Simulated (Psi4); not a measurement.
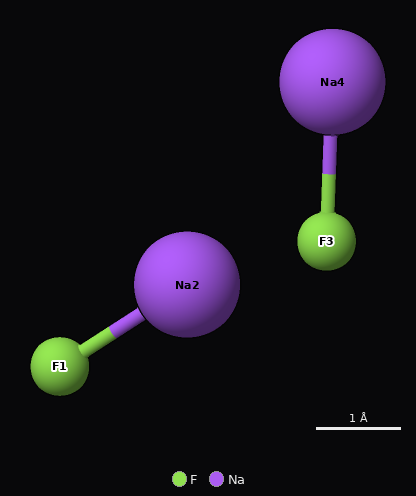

The structure as given in the input (ball-and-stick view, seen at an oblique angle; atoms are numbered from 1 in the order of the input). Sticks mark near contacts.

## Na2F2: interaction calculation (part 1 of 2)

- system: Na2F2, SMILES [F][Na].[F][Na]
- method: SAPT0-D3BJ/heavy-aug-cc-pVDZ, RHF (Psi4 1.11)

## Output
```
Psi4 1.11 release

   => Loading Basis Set <=

    Name: HEAVY-AUG-CC-PVDZ
    Role: ORBITAL
    Keyword: BASIS

   => Loading Basis Set <=

    Name: HEAVY-AUG-CC-PVDZ
    Role: ORBITAL
    Keyword: BASIS

  //>>>>>>>>>>>>>>>>>>>>>>>>>>>>>>>>>>>//
  //              Dimer HF             //
  //<<<<<<<<<<<<<<<<<<<<<<<<<<<<<<<<<<<//

   => Loading Basis Set <=

    Name: HEAVY-AUG-CC-PVDZ
    Role: ORBITAL
    Keyword: BASIS

         ---------------------------------------------------------
                                   SCF
                              RHF Reference
                        1 Threads,   1525 MiB Core
         ---------------------------------------------------------

  ==> Geometry <==

    Molecular point group: c1
    Full point group: C1

    Geometry (in Angstrom), charge = 0, multiplicity = 1:

       Center              X                  Y                   Z               Mass
    ------------   -----------------  -----------------  -----------------  -----------------
         F           -0.818850000000     0.270200000000    -0.424450000000    18.998403162730
         NA           0.818850000000    -0.270200000000     0.424450000000    22.989769282000
         F            3.000760000000     0.393690000000    -1.800280000000    18.998403162730
         NA           4.067440000000     1.508200000000    -0.653650000000    22.989769282000

  Running in c1 symmetry.

  Rotational constants: A =      0.31166  B =      0.02483  C =      0.02406 [cm^-1]
  Rotational constants: A =   9343.34501  B =    744.45483  C =    721.22469 [MHz]
  Nuclear repulsion =  108.488555657994695

  Charge       = 0
  Multiplicity = 1
  Electrons    = 40
  Nalpha       = 20
  Nbeta        = 20

  ==> Algorithm <==

  SCF Algorithm Type is DF.
  DIIS enabled.
  MOM disabled.
  Fractional occupation disabled.
  Guess Type is SAD.
  Energy threshold   = 1.00e-08
  Density threshold  = 1.00e-08
  Integral threshold = 1.00e-12

  ==> Primary Basis <==

  Basis Set: HEAVY-AUG-CC-PVDZ
    Blend: HEAVY-AUG-CC-PVDZ
    Number of shells: 40
    Number of basis functions: 100
    Number of Cartesian functions: 108
    Spherical Harmonics?: true
    Max angular momentum: 2

   => Loading Basis Set <=

    Name: (HEAVY-AUG-CC-PVDZ AUX)
    Role: JKFIT
    Keyword: DF_BASIS_SCF

  ==> Integral Setup <==

  DFHelper Memory: AOs need 0.032 GiB; user supplied 1.118 GiB.
  SCF_SUBTYPE=INCORE selected. In-core MEM_DF algorithm will be used.
  Using in-core AOs.

  ==> MemDFJK: Density-Fitted J/K Matrices <==

    J tasked:                   Yes
    K tasked:                   Yes
    wK tasked:                   No
    Memory [MiB]:              1144
    Algorithm:                 Core
    Schwarz Cutoff:           1E-12
    Mask sparsity (%):       2.0000
    Fitting Condition:        1E-10

   => Auxiliary Basis Set <=

  Basis Set: (HEAVY-AUG-CC-PVDZ AUX)
    Blend: DEF2-UNIVERSAL-JKFIT + HEAVY-AUG-CC-PVDZ-JKFIT
    Number of shells: 124
    Number of basis functions: 396
    Number of Cartesian functions: 476
    Spherical Harmonics?: true
    Max angular momentum: 4

  Minimum eigenvalue in the overlap matrix is 8.1806788459E-04.
  Reciprocal condition number of the overlap matrix is 1.3716253030E-04.
    Using symmetric orthogonalization.

  ==> Pre-Iterations <==

  SCF Guess: Superposition of Atomic Densities via on-the-fly atomic UHF (no occupation information).

   -------------------------
    Irrep   Nso     Nmo
   -------------------------
     A        100     100
   -------------------------
    Total     100     100
   -------------------------

  ==> Iterations <==

                           Total Energy        Delta E     RMS |[F,P]|

   @DF-RHF iter SAD:  -521.22472745687912   -5.21225e+02   0.00000e+00
   @DF-RHF iter   1:  -522.48382775878179   -1.25910e+00   7.36372e-03 ADIIS/DIIS
   @DF-RHF iter   2:  -522.57752745191044   -9.36997e-02   6.04641e-03 ADIIS/DIIS
   @DF-RHF iter   3:  -522.68825954308613   -1.10732e-01   1.21492e-04 ADIIS/DIIS
   @DF-RHF iter   4:  -522.68839100451544   -1.31461e-04   5.17374e-05 DIIS
   @DF-RHF iter   5:  -522.68840362211836   -1.26176e-05   6.85876e-06 DIIS
   @DF-RHF iter   6:  -522.68840433453749   -7.12419e-07   2.74698e-06 DIIS
   @DF-RHF iter   7:  -522.68840439842234   -6.38848e-08   9.48795e-07 DIIS
   @DF-RHF iter   8:  -522.68840440632766   -7.90533e-09   1.79593e-07 DIIS
   @DF-RHF iter   9:  -522.68840440687495   -5.47288e-10   4.11311e-08 DIIS
   @DF-RHF iter  10:  -522.68840440690599   -3.10365e-11   8.11729e-09 DIIS
  Energy and wave function converged.

  ==> Post-Iterations <==

    Orbital Energies [Eh]
    ---------------------

    Doubly Occupied:

       1A    -40.491703     2A    -40.433651     3A    -26.116586
       4A    -26.056719     5A     -2.818178     6A     -2.759587
       7A     -1.543500     8A     -1.541399     9A     -1.540891
      10A     -1.485158    11A     -1.483030    12A     -1.481521
      13A     -1.360164    14A     -1.300873    15A     -0.473495
      16A     -0.461593    17A     -0.460621    18A     -0.414664
      19A     -0.401694    20A     -0.401489

    Virtual:

      21A     -0.035942    22A     -0.005536    23A      0.003185
      24A      0.006517    25A      0.009754    26A      0.014781
      27A      0.020809    28A      0.026089    29A      0.031301
      30A      0.031562    31A      0.037796    32A      0.050787
      33A      0.059655    34A      0.062433    35A      0.077773
      36A      0.094552    37A      0.114351    38A      0.118496
      39A      0.131723    40A      0.138234    41A      0.144367
      42A      0.145504    43A      0.153971    44A      0.161734
      45A      0.165575    46A      0.176902    47A      0.191228
      48A      0.202046    49A      0.211156    50A      0.215726
      51A      0.232622    52A      0.250046    53A      0.296058
      54A      0.324328    55A      0.360200    56A      0.365645
      57A      0.376193    58A      0.398802    59A      0.408348
      60A      0.420837    61A      0.432273    62A      0.434933
      63A      0.458631    64A      0.474380    65A      0.481682
      66A      0.491949    67A      0.495793    68A      0.536956
      69A      0.559370    70A      0.586215    71A      1.073216
      72A      1.168289    73A      1.482681    74A      1.497498
      75A      1.521688    76A      1.536854    77A      1.544116
      78A      1.544735    79A      1.554272    80A      1.578219
      81A      1.596273    82A      1.645249    83A      1.896085
      84A      1.900578    85A      1.932184    86A      1.948907
      87A      1.959308    88A      1.976866    89A      2.855841
      90A      2.908175    91A      5.046712    92A      5.050677
      93A      5.075264    94A      5.081125    95A      5.086584
      96A      5.101055    97A      5.104555    98A      5.121535
      99A      5.138583   100A      5.162708

    Final Occupation by Irrep:
              A
    DOCC [    20 ]
    NA   [    20 ]
    NB   [    20 ]

  @DF-RHF Final Energy:  -522.68840440690599

   => Energetics <=

    Nuclear Repulsion Energy =            108.4885556579946950
    One-Electron Energy =                -956.3008883125867214
    Two-Electron Energy =                 325.1239282476860808
    Total Energy =                       -522.6884044069059883

Computation Completed

Properties will be evaluated at   0.000000,   0.000000,   0.000000 [a0]

Properties computed using the SCF density matrix

 Multipole Moments:

 ------------------------------------------------------------------------------------
     Multipole            Electronic (a.u.)      Nuclear  (a.u.)        Total (a.u.)
 ------------------------------------------------------------------------------------

 L = 1.  Multiply by 2.5417464519 to convert [e a0] to [Debye]
 Dipole X            :       -133.9080266          138.6801595            4.7721329
 Dipole Y            :        -36.0031203           37.0254229            1.0223026
 Dipole Z            :         45.9459240          -42.6015511            3.3443728
 Magnitude           :                                                    5.9163489

 ------------------------------------------------------------------------------------

	total time  =          2 seconds =       0.03 minutes

  //>>>>>>>>>>>>>>>>>>>>>>>>>>>>>>>>>>>//
  //            Monomer A HF           //
  //<<<<<<<<<<<<<<<<<<<<<<<<<<<<<<<<<<<//

  ==> Geometry <==

    Molecular point group: c1
    Full point group: C1

    Geometry (in Angstrom), charge = 0, multiplicity = 1:

       Center              X                  Y                   Z               Mass
    ------------   -----------------  -----------------  -----------------  -----------------
         F           -0.818850000000     0.270200000000    -0.424450000000    18.998403162730
         NA           0.818850000000    -0.270200000000     0.424450000000    22.989769282000
      Gh(F)           3.000760000000     0.393690000000    -1.800280000000    18.998403162730
      Gh(NA)          4.067440000000     1.508200000000    -0.653650000000    22.989769282000

  Running in c1 symmetry.

  Rotational constants: A =      0.31166  B =      0.02483  C =      0.02406 [cm^-1]
  Rotational constants: A =   9343.34501  B =    744.45483  C =    721.22469 [MHz]
  Nuclear repulsion =   27.254943605581595

  Charge       = 0
  Multiplicity = 1
  Electrons    = 20
  Nalpha       = 10
  Nbeta        = 10

  ==> Iterations <==

                           Total Energy        Delta E     RMS |[F,P]|

   @DF-RHF iter SAD:  -260.59728708726533   -2.60597e+02   0.00000e+00
   @DF-RHF iter   1:  -261.23782150191016   -6.40534e-01   5.25322e-03 ADIIS/DIIS
   @DF-RHF iter   2:  -261.28547330255890   -4.76518e-02   4.31851e-03 ADIIS/DIIS
   @DF-RHF iter   3:  -261.34198453544735   -5.65112e-02   8.77047e-05 DIIS
   @DF-RHF iter   4:  -261.34204357554285   -5.90401e-05   3.66579e-05 DIIS
   @DF-RHF iter   5:  -261.34204906309543   -5.48755e-06   3.73978e-06 DIIS
   @DF-RHF iter   6:  -261.34204928081397   -2.17719e-07   6.76398e-07 DIIS
   @DF-RHF iter   7:  -261.34204928845031   -7.63634e-09   1.15930e-07 DIIS
   @DF-RHF iter   8:  -261.34204928861141   -1.61094e-10   1.83803e-08 DIIS
   @DF-RHF iter   9:  -261.34204928861487   -3.46745e-12   3.54210e-09 DIIS
  Energy and wave function converged.

  ==> Post-Iterations <==

    Final Occupation by Irrep:
              A
    DOCC [    10 ]
    NA   [    10 ]
    NB   [    10 ]

  @DF-RHF Final Energy:  -261.34204928861487

   => Energetics <=

    Nuclear Repulsion Energy =             27.2549436055815946
    One-Electron Energy =                -424.2135148514068987
    Two-Electron Energy =                 135.6165219572104093
    Total Energy =                       -261.3420492886148736

Computation Completed

Properties will be evaluated at   0.000000,   0.000000,   0.000000 [a0]

Properties computed using the SCF density matrix

 Multipole Moments:

 ------------------------------------------------------------------------------------
     Multipole            Electronic (a.u.)      Nuclear  (a.u.)        Total (a.u.)
 ------------------------------------------------------------------------------------

 L = 1.  Multiply by 2.5417464519 to convert [e a0] to [Debye]
 Dipole X            :         -0.2431647            3.0948045            2.8516398
 Dipole Y            :          0.0778887           -1.0212080           -0.9433193
 Dipole Z            :         -0.1230431            1.6041885            1.4811454
 Magnitude           :                                                    3.3489540

 ------------------------------------------------------------------------------------

	total time  =          2 seconds =       0.03 minutes

  //>>>>>>>>>>>>>>>>>>>>>>>>>>>>>>>>>>>//
  //            Monomer B HF           //
  //<<<<<<<<<<<<<<<<<<<<<<<<<<<<<<<<<<<//

  ==> Geometry <==

    Molecular point group: c1
    Full point group: C1

    Geometry (in Angstrom), charge = 0, multiplicity = 1:
```

The Psi4 run behind this (4 atoms in its input) took 12 s on one thread of Intel Xeon Platinum 8259CL (Skylake/Cascade Lake). The host was shared with other jobs.
